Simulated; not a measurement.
# SnSe2 monolayer (2H): a soft mode frozen in

Aim: this structure of SnSe2 monolayer (2H) is to be tested for unstable modes, and one is followed downhill.

Method: DFT PBE, scalar-relativistic, plane waves, PAW; PAW set soft_1.

## Step 1: The structure

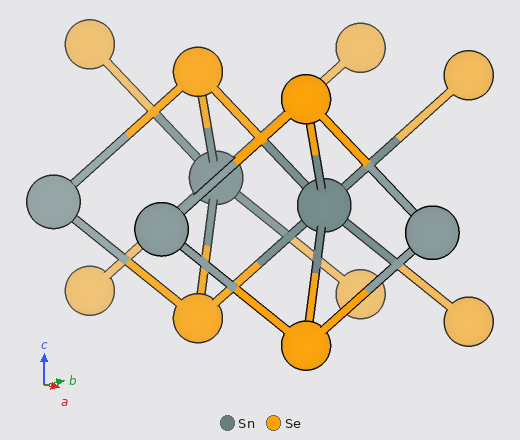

The starting structure, seen slightly off an axis (tin teal, selenium orange). 2×1×1 cells are drawn. Some periodic images of atoms are drawn too.

The cell holds 3 atoms: 1 Sn and 2 Se. Cell: a = 3.794 Å, b = 3.794 Å, c = 30.460 Å, α = 90.0°, β = 90.0°, γ = 120.0°. It derives from SnSe2. Vacuum lies along c.

## Step 2: Phonons on a q mesh

The cell comes from relaxations at this level that are not shown. Stability and thermal properties need the whole zone. Linear response on a 3×3×1 q mesh gives force constants as far as a supercell of that size would.

File input.yaml:

```yaml
crystal:
  lattice:
    - [3.7941949, 0.0, 0.0]
    - [-1.89709745, 3.2858691703, 0.0]
    - [0.0, 0.0, 30.46]
  atoms:
    - { symbol: Sn, position: [0.3333333333, 0.6666666667, 0.3282994091] }
    - { symbol: Se, position: [0.6666666667, 0.3333333333, 0.384945277] }
    - { symbol: Se, position: [0.6666666667, 0.3333333333, 0.2716535412] }
  periodic: [true, true, false]
kpoints:
  mp_grid: { grid: [12, 12, 1] }
hamiltonian:
  xc: pbe
  pseudopotentials: { kind: paw, paw: { folder: soft_1 } }
scf:
  occupations: { method: gaussian, width: 0.1 }
output:
  eigenvalues: true
phonons:
  method: dfpt
  qmesh: [3, 3, 1]
  temperatures: { t_max: 1000, t_step: 50 }
  qpath:
    path:
      - [0.0, 0.0, 0.0]
      - [0.5, 0.0, 0.0]
      - [0.33333333, 0.33333333, 0.0]
      - [0.0, 0.0, 0.0]
    npoints: 10
```

Run with:

```bash
dft run input.yaml --threads 4 --pin off --max-ram 16384MiB --backend cpu --events-out ev --progress --plain --runs-dir out
```

Numbers of over 12 decimals in the logs are rounded to 6 here.

Output:

```text
Warning: crystal.symmetry: narrowed to the stabiliser of the run's FFT grids — unitary ops 12 → 6. A phonons.method: dfpt run fills in the rows of the dynamical matrix that it does not solve by its symmetry operations, which is exact only for operations that map its FFT grids onto themselves: filled in by any other, the frequencies could depend on the order in which like atoms are typed, or, by more than the grids' own error, on where the crystal sits among the grids' points. Excluded: 6 operations. The run can therefore solve more perturbations, solve them on more k-points, or both, and cost more. [rest of the remark cut]
Engine: dft, aarch64-unknown-linux-gnu
Pseudopotentials: kind: paw
Pseudopotential: Sn, paw, valence charge 14, recommended cutoff 420 eV (normal), soft_1/Sn.paw
Pseudopotential: Se, paw, valence charge 16, recommended cutoff 420 eV (normal), soft_1/Se.paw
Functional definition: PBE
  parameter kappa = 0.804
  parameter beta = 0.066725
  exchange = pbe_x(kappa = kappa, mu = beta*pi^2/3)
  correlation = pbe_c(beta = beta)
Crystal: 3 atoms, lattice volume = 379.752 Å³
Basis set: ecut = 420 eV, 7445 PW (Γ), exchange–correlation on 54×54×432 points (8 copies of the dense FFT grid, shifted against one another)
Bands: 28, of which v1, the nominal top of the filled ones, is band 23 counted from 1 (22 counted from 0)
Symmetry: 12 space group operations
k-points: 19 of 144 (irreducible under 6 space group operations, time reversal used)
Non-local potential: Sn, projectors of the file, l = 0: 2, l = 1: 2, l = 2: 2, l = 3: 1
Non-local potential: Se, projectors of the file, l = 0: 2, l = 1: 2, l = 2: 3, l = 3: 1
PAW form: soft (Blöchl's): semilocal exchange-correlation on the pseudo side does not see the compensation charge
PAW one-centre angular grid: Sn, 590 points (default); XC on 64 Gauss nodes
PAW one-centre angular grid: Se, 590 points (default); XC on 64 Gauss nodes
Initial density: superposition of atomic densities (neutral atoms: chi_scale 0, normalization atom)
Initial wavefunctions: pseudopotential atomic-orbital guess
Functional: x = pbe(κ = 0.804, μ = 0.219515), c = pbe(β = 0.066725)
iter 1 solved again at ethr=2.96e-3 eV; its pass at ethr=3.10e-3 eV (dr2=1.36e0 eV) is discarded
SCF iter   1: F=—  HF=-16963.075067 eV  |F-HF|=—  |Δ(HF+E_count)|=         —  Δρ=1.40e-2  dr2=1.38e0  ethr=2.96e-3  ⟨swp⟩=1.1  Hψ=4119  notcnv=0
preconditioner: auto → Resta (q_TF=auto, 1.919 Å⁻¹)  ε∞=1.6  [insulator: Δε(μ)=0.372 eV  Ē_g=9.545 eV  σ=0.100 eV  W_gap=0.99  n_scr=24 (ndim 8)  ℏωp=7.6 eV  f_vac=0.762  D(μ)=0.01/eV (n_scr^D=0)  ε∞_Penn≈1.6  vacuum switching on, ρ_ref=6.6e-3 e/Å³]
SCF iter   2: F=—  HF=-16962.734681 eV  |F-HF|=—  |Δ(HF+E_count)|=   3.40e-1  Δρ=6.01e-3  dr2=2.14e-1  ethr=2.96e-3  ⟨swp⟩=4.2  Hψ=1011  notcnv=0
preconditioner: auto → LDOS  [insulator: Δε(μ)=0.145 eV  Ē_g=9.278 eV  σ=0.100 eV  W_gap=0.53  n_scr=24 (ndim 8)  ℏωp=7.6 eV  f_vac=0.764  D(μ)=0.78/eV (n_scr^D=4)  ε∞_Penn≈1.7  β→1.0]
SCF iter   3: F=—  HF=-16962.712071 eV  |F-HF|=—  |Δ(HF+E_count)|=   2.26e-2  Δρ=2.62e-3  dr2=8.26e-2  ethr=4.65e-4  ⟨swp⟩=4.2  Hψ=1423  notcnv=0  defer=15
SCF iter   4: F=—  HF=-16962.696328 eV  |F-HF|=—  |Δ(HF+E_count)|=   1.57e-2  Δρ=6.95e-4  dr2=4.09e-3  ethr=1.79e-4  ⟨swp⟩=3.3  Hψ=850  notcnv=0  defer=15
SCF iter   5: F=—  HF=-16962.695790 eV  |F-HF|=—  |Δ(HF+E_count)|=   5.38e-4  Δρ=1.51e-4  dr2=5.40e-5  ethr=8.89e-6  ⟨swp⟩=3.2  Hψ=867  notcnv=0  defer=15
SCF iter   6: F=—  HF=-16962.695819 eV  |F-HF|=—  |Δ(HF+E_count)|=   2.87e-5  Δρ=5.21e-5  dr2=6.70e-6  ethr=1.17e-7  ⟨swp⟩=3.3  Hψ=1138  notcnv=0  defer=15
SCF iter   7: F=—  HF=-16962.695830 eV  |F-HF|=—  |Δ(HF+E_count)|=   1.06e-5  Δρ=7.16e-6  dr2=1.32e-7  ethr=1.46e-8  ⟨swp⟩=3.9  Hψ=1142  notcnv=0  defer=15
SCF iter   8: F=—  HF=-16962.695869 eV  |F-HF|=—  |Δ(HF+E_count)|=   3.90e-5  Δρ=1.65e-6  dr2=7.22e-9  ethr=2.88e-10  ⟨swp⟩=3.7  Hψ=1278  notcnv=0  defer=15
SCF iter   9: F=—  HF=-16962.695869 eV  |F-HF|=—  |Δ(HF+E_count)|=   1.85e-8  Δρ=4.58e-7  dr2=7.19e-10  ethr=1.57e-11  ⟨swp⟩=3.0  Hψ=914  notcnv=0  defer=15
SCF iter  10: F=—  HF=-16962.695869 eV  |F-HF|=—  |Δ(HF+E_count)|=  6.55e-11  Δρ=7.87e-8  dr2=2.45e-11  ethr=1.56e-12  ⟨swp⟩=3.4  Hψ=998  notcnv=0  defer=15
SCF iter  11: F=-16962.695869 eV  HF=-16962.695869 eV  |F-HF|=9.46e-11  |Δ(HF+E_count)|=  1.67e-10  Δρ=9.18e-9  dr2=4.89e-13  ethr=1.00e-12  ⟨swp⟩=18.7  Hψ=3781  notcnv=0
SCF 1 converged in 11 iterations: F = -16962.695869 eV  dr2 = 4.89e-13
  greatest PAW one-centre occupation: 1.000 electrons in one spin orbital (limit 2), on the Se atom at site 2 (counted from 0), in its partial waves of l = 2
NSCF: frozen V_eff on 19 k-points
WARN: eigensolver did not converge in 19 slots of this pass, the one above among them; of largest residual over every band (k=16): 1 band(s) unlocked (lowest unlocked band 27, counted from 0; max residual 4.32e-2 eV among the unlocked bands, 4.32e-2 eV over every band); of lowest unlocked band (k=0): band 27
NSCF: frozen V_eff on 43 k-points
DFPT response loops at q = (0, 0, 0) (fractional): preconditioner auto → none (partly filled bands, converged f_vac=0.765); β = 0.50; Broyden in place of MSR1
NSCF: frozen V_eff on 156 k-points
DFPT response loops at q = (0, 0.333333, 0) (fractional): mixed as the last ones told, above
NSCF: frozen V_eff on 156 k-points
DFPT response loops at q = (0.333333, 0.333333, 0) (fractional): mixed as the last ones told, above
SCF converged after 11 iterations
Free energy (F): -16962.695869 eV
Harris-Foulkes:  -16962.695869 eV  (|F-HF|=9.46e-11)
Internal energy: -16962.692433 eV  (E = F + TS)
E sigma→0 (E₀):  -16962.694151 eV
Entropy (-TS):   -0.003436 eV (-1.145 meV/atom)
Fermi energy:    -5.630714 eV
--- Per-component energies (eV) ---
  E_band       = -1503.643204
  E_kinetic    = 387.968728
  E_local      = -96599.422652  (includes V_loc(G=0)·N_el)
  E_nonlocal   = -563.622582
  E_hartree    = 48116.531035
  E_xc         = -294.273994
  E_vxc        = -258.680410  (∫ρ·V_xc dr)
  E_paw        = -8631.542365  (= ΣΔE_a)
  E_vpaw       = -702.947840  (= ΣTr[D̂ρ^β])
  E_aug_tail   = -0.000443  (compensation charges beyond the density's cutoff)
  E_ewald      = 40621.669842
  E_smearing   = -0.003436  (= −TS)
  E_closure    = 0.000000  (closes the sum)
  Σ components = -16962.695869   (vs F -16962.695869, Δ=0.00e0)
--- Band table (eV; the first three rows and the last of 19) ---
  k-point 0: bands = [... 19 lower, -6.4592, -6.4592, -5.6543, -5.6543, -5.1513, -2.1124, -1.5615, -1.5615, ... 1 higher]
  k-point 1: bands = [... 19 lower, -7.1121, -6.5941, -6.0575, -5.7092, -4.6856, -1.8724 (-1.8724°), -1.7108 (-1.7108°), -1.4129, ... 1 higher]
  k-point 2: bands = [... 19 lower, -7.4919, -6.9208, -6.6825, -5.8522, -4.3392, -2.3351, -1.0983 (-1.0982°), -1.0459, ... 1 higher]
  k-point 18: bands = [... 19 lower, -9.2776, -8.9907, -7.9517, -5.9865, -4.8199, -3.2363, 0.0239, 0.1388, ... 1 higher]
  ° read free of the cell's end (the report's vacuum.weakly_bound_levels)
--- Phonons (Γ-DFPT): 6 representative perturbations + reference (Σ response iterations 22) ---
  ASR residual: 9.234e-5 → 0.000e0 eV/Å²; symmetrization residual: 2.965e-5 eV/Å²
  The last average, over the group as it would stand without the narrowing to the FFT grids, took up to 6.280e-6 eV/Å² of the zone centre's force constants
  ASR residual per site (eV/Å²): 9.23e-5 1.13e-5 2.31e-5
  Γ frequencies (cm⁻¹): -85.33 -85.33 0.00 0.00 0.00 130.19 130.19 199.13 229.71
--- Phonons (arbitrary-q DFPT): 3 irreducible q on the 3×3×1 mesh ---
  q = [0.0000, 0.0000, 0.0000] (star 1, of the zone-centre solve; hermiticity 4.51e-6, symmetrization 4.15e-12, taken by the last average 4.78e-7): -85.33 -85.33 -0.00 0.00 0.00 130.19 130.19 199.13 229.71
  q = [0.0000, 0.3333, 0.0000] (star 6, 9 solved perturbations on 78 of 144 k-point pairs; hermiticity 3.45e-6, symmetrization 4.27e-10, taken by the last average 1.25e-6): -66.83 11.87 62.47 104.33 121.47 130.50 163.22 163.72 205.78
  q = [0.3333, 0.3333, 0.0000] (star 2, 6 solved perturbations in 327 linear systems a pass and spin channel, the states on 78 of 144 k-point pairs; hermiticity 4.40e-6, symmetrization 7.29e-7, taken by the last average 1.72e-6): 40.61 102.33 108.53 112.71 117.88 130.90 139.86 150.08 201.61
  sum rule: each row above includes the acoustic sum rule's correction from the zone centre's row sums; it moved no ω² by more than (0.46 cm⁻¹)²
  mesh force constants: q→R imaginary residual 0.00e0; ASR residual 9.234e-5 → 0.000e0 eV/Å²; symmetrization residual 7.994e-15 eV/Å²
  interpolated dispersion: 31 rows × 9 modes
  density of states and harmonic sums: on the 21×21×1 q-mesh, interpolated from the force constants of a 3×3×1 supercell (no non-analytic term)
  largest difference from the sums on the solved wave vectors: F 3.11e-2 eV, S 3.49e-5 and C_V 3.56e-6 eV/K
  zero-point energy: 0.059967 eV/cell   skipped modes (ω ≤ 0): 62, of them read as no rigid motion or as one in doubt: 59 (1.202e0 modes/cell left out, lowest -85.33 cm⁻¹)   left out of the sums: 1.34e-1 of the cell's modes: C_V's classical limit lies that fraction below 3 k_B per atom; for a crystal, a wire or a layer, F and S can be off by more, and a phonons.interpolated_qmesh denser along its periods is the remedy for the sampling
```

Wall time 7.5 min (4 threads of Arm Neoverse V1, shared host); peak memory 2.3 GiB.

This step gave:

```
gap on the k-mesh                                       : 0.02475 eV
sum-rule residual before enforcement                    : 9.23e-5 eV/Å²
lowest frequency on the path                            : -85.33 cm⁻¹
point group                                             : -6m2
highest frequency on the path or at a solved wavevector : 229.7 cm⁻¹
area per atom                                           : 4.156 Å²
highest optical mode at the zone centre (no LO-TO term) : 229.7 cm⁻¹
lowest optical zone-centre mode                         : -85.33 cm⁻¹
lowest mode on the q mesh (acoustic modes at Γ apart)   : -85.33 cm⁻¹
```

Frequencies (cm⁻¹) solved at each irreducible wavevector; negative means imaginary. Frequencies by wavevector, by row:

| q in reciprocal lattice units | star | mode 1 | mode 2 | mode 3 | mode 4 | mode 5 | mode 6 | mode 7 | mode 8 | mode 9 |
| --- | --- | --- | --- | --- | --- | --- | --- | --- | --- | --- |
| 0 0 0 | 1 | -85.3 | -85.3 | 0 | 0 | 0 | 130.2 | 130.2 | 199.1 | 229.7 |
| 0 0.3333 0 | 6 | -66.8 | 11.9 | 62.5 | 104.3 | 121.5 | 130.5 | 163.2 | 163.7 | 205.8 |
| 0.3333 0.3333 0 | 2 | 40.6 | 102.3 | 108.5 | 112.7 | 117.9 | 130.9 | 139.9 | 150.1 | 201.6 |

Interpolated from a 3×3×1 q mesh, without the LO-TO term. The phonon branches at the labelled points (cm⁻¹):

| point | branch 1 | branch 2 | branch 3 | branch 4 | branch 5 | branch 6 | branch 7 | branch 8 | branch 9 |
| --- | --- | --- | --- | --- | --- | --- | --- | --- | --- |
| Γ | -85 | -85 | 0 | 0 | 0 | 130 | 130 | 199 | 230 |
| M | -57 | 27 | 69 | 124 | 128 | 145 | 151 | 159 | 209 |
| K | 41 | 102 | 108 | 113 | 118 | 131 | 140 | 150 | 202 |
| Γ | -85 | -85 | 0 | 0 | 0 | 130 | 130 | 199 | 230 |

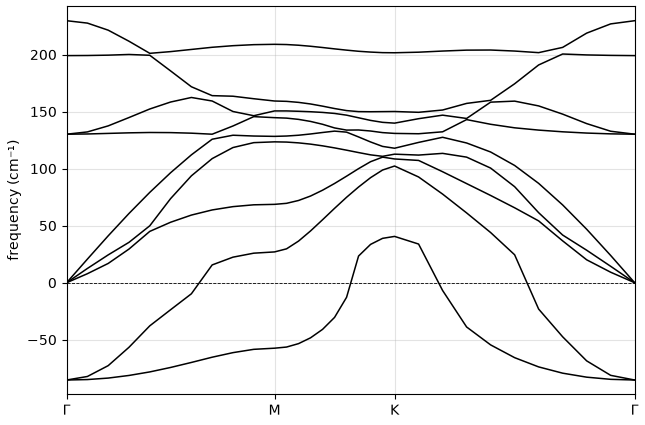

Phonon branches along the path.

Symmetry leaves 3 wavevectors to solve. The lowest mode among them, the acoustic zeros apart, lies at Γ and is imaginary, 85.3i cm⁻¹, so the energy falls along it.

## Step 3: The mode frozen in, largest atomic shift 0 Å

The mode followed lies at Γ with frequency 85.3i cm⁻¹ and is 2-fold degenerate, the softest among the wavevectors solved. At small amplitude the distorted cell has space group no. 1 by a symmetry search on the positions. The undistorted cell that holds it gives the zero of energy on the same k mesh.

input.yaml, the sections that differ from step 2:

```yaml
output:
  forces: true
  stress: true
  eigenvalues: true
# crystal, kpoints, hamiltonian, scf: as in step 2
# phonons: removed
```

Output:

```text
[...]
Crystal: 3 atoms, lattice volume = 379.752 Å³
Basis set: ecut = 420 eV, 7445 PW (Γ), exchange–correlation on 54×54×432 points (8 copies of the dense FFT grid, shifted against one another)
Bands: 28, of which v1, the nominal top of the filled ones, is band 23 counted from 1 (22 counted from 0)
Symmetry: 12 space group operations
[...]
k-point 1: bands = [... 19 lower, -7.1121, -6.5941, -6.0575, -5.7092, -4.6856, -1.8724 (-1.8724°), -1.7108 (-1.7108°), -1.4129, ... 1 higher]
  k-point 2: bands = [... 19 lower, -7.4919, -6.9209, -6.6825, -5.8523, -4.3392, -2.3352, -1.0983 (-1.0983°), -1.0459, ... 1 higher]
  k-point 18: bands = [... 19 lower, -9.2776, -8.9907, -7.9517, -5.9866, -4.8199, -3.2364, 0.0239, 0.1387, ... 1 higher]
  ° read free of the cell's end (the report's vacuum.weakly_bound_levels)
[key lines of the parts left out:]
SCF converged after 8 iterations
Free energy (F): -16962.695869 eV
Fermi energy:    -5.630744 eV
P = ½ c Tr σ = 0.0019 N/m
```

Run time: 5.8 s. Hardware: 4 threads; peak memory 0.66 GiB.

This step gave:

```yaml
gap_on_the_k_mesh: 0.02474 eV
energy_from_the_undistorted_cell: 0 meV/atom
```

## Step 4: The mode frozen in, largest atomic shift 0.32 Å

The atoms are moved along the unstable eigenvector, the largest shift by 0.32 Å, with the cell fixed.

input.yaml, the sections that differ from step 3:

```yaml
crystal:
  lattice:
    - [3.7941949, 0.0, 0.0]
    - [-1.89709745, 3.2858691703, 0.0]
    - [0.0, 0.0, 30.46]
  atoms:
    - { symbol: Sn, position: [0.3333333333, 0.6666666667, 0.3282994091] }
    - { symbol: Se, position: [0.6339085688, 0.3963791499, 0.384945277] }
    - { symbol: Se, position: [0.6994247645, 0.2702875167, 0.2716535412] }
  periodic: [true, true, false]
output:
  forces: true
  stress: true
  eigenvalues: true
  write_density: true
  write_potential: true
  elf: true
  volumetric_format: npy
# kpoints, hamiltonian, scf: as in step 3
```

Output:

```text
[...]
Crystal: 3 atoms, lattice volume = 379.752 Å³
Basis set: ecut = 420 eV, 7445 PW (Γ), exchange–correlation on 54×54×432 points (8 copies of the dense FFT grid, shifted against one another)
Bands: 28, of which v1, the nominal top of the filled ones, is band 23 counted from 1 (22 counted from 0)
Symmetry: 1 space group operations
[...]
k-points: 74 of 144 (time reversal used)
[...]
k-point 1: bands = [... 19 lower, -6.9904, -6.3801, -5.8671, -5.6412, -4.3675, -2.0507, -1.4690 (-1.4690°), -0.9340, ... 1 higher]
  k-point 2: bands = [... 19 lower, -7.5884, -6.8683, -6.2736, -5.8366, -4.0144, -2.1065, -1.5180 (-1.5179°), -0.4738, ... 1 higher]
  k-point 73: bands = [... 19 lower, -9.0850, -7.8375, -6.5045, -6.2437, -5.1212, -3.0453, -1.6647, -0.6137, ... 1 higher]
  ° read free of the cell's end (the report's vacuum.weakly_bound_levels)
[key lines of the parts left out:]
SCF converged after 11 iterations
Free energy (F): -16962.800480 eV
Fermi energy:    -5.323080 eV
P = ½ c Tr σ = 1.0192 N/m
```

The job ended after 32 s (4 threads; peak memory 1 GiB; 2.1 min of CPU time).

Numbers from this step:

* gap on the k-mesh: 0.3805 eV
* energy from the undistorted cell: -35.44 meV/atom

The energy, extrapolated to zero smearing, is -35.44 meV/atom against the undistorted cell.

## Step 5: Energy along the mode, all amplitudes (two of the runs are shown above)

An imaginary frequency means negative curvature, so the energy should fall and then rise again as anharmonic terms take over.

Numbers from this step:

* depth at the lowest point sampled: 35.44 meV/atom
* largest atomic shift at that point: 0.32 Å

Table of energy from the parent by largest atomic shift:

| largest atomic shift (Å) | energy from the parent (meV/atom) |
| --- | --- |
| 0.000 | 0 |
| 0.040 | -1.14 |
| 0.080 | -4.44 |
| 0.140 | -12.4 |
| 0.220 | -25.0 |
| 0.320 | -35.4 |
| 0.450 | -26.7 |
| 0.600 | 29.9 |

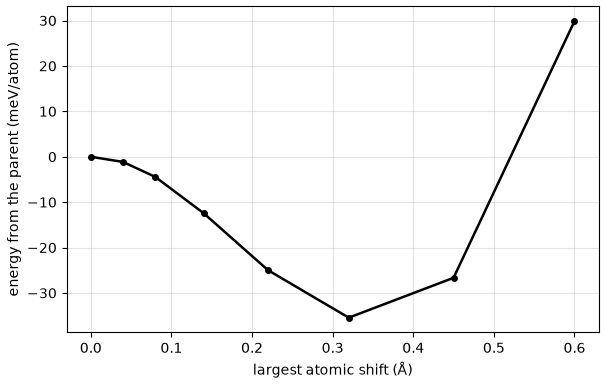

Energy from the parent, plotted against largest atomic shift.

Displacement at unit largest shift by atom:

| atom | x (Å) | y (Å) | z (Å) | size |
| --- | --- | --- | --- | --- |
| Sn1 | 0.000 | 0.000 | 0.000 | 0.000 |
| Se2 | -0.762 | 0.647 | 0.000 | 1.000 |
| Se3 | 0.762 | -0.647 | 0.000 | 1.000 |

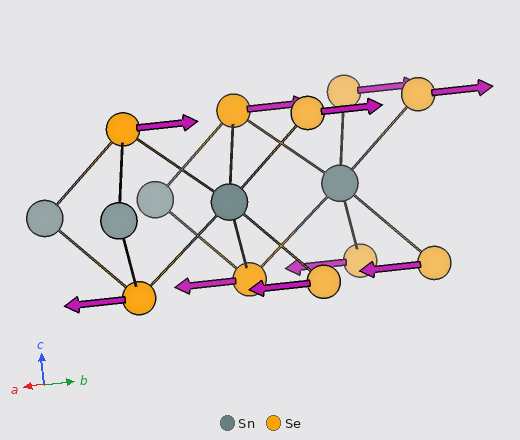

Displacement at unit largest shift as arrows, the longest 1.000 Å. 2×1×1 cells are drawn. Some periodic images of atoms are drawn too.

The lowest of the steps tried is at 0.32 Å, 35.4 meV/atom below the parent; the bottom of the well need not coincide with a step.

[end of part 1 of 3]

[Logs are printed without paths, hosts, clocks, repeated set-up lines and the standing remarks that a program may print on its own settings, such as how far it seeks lower states.]

[Hosts, paths, dates, database ids (printed as entryN), source tags and the programs' standing remarks are cut or masked in the printed files.]
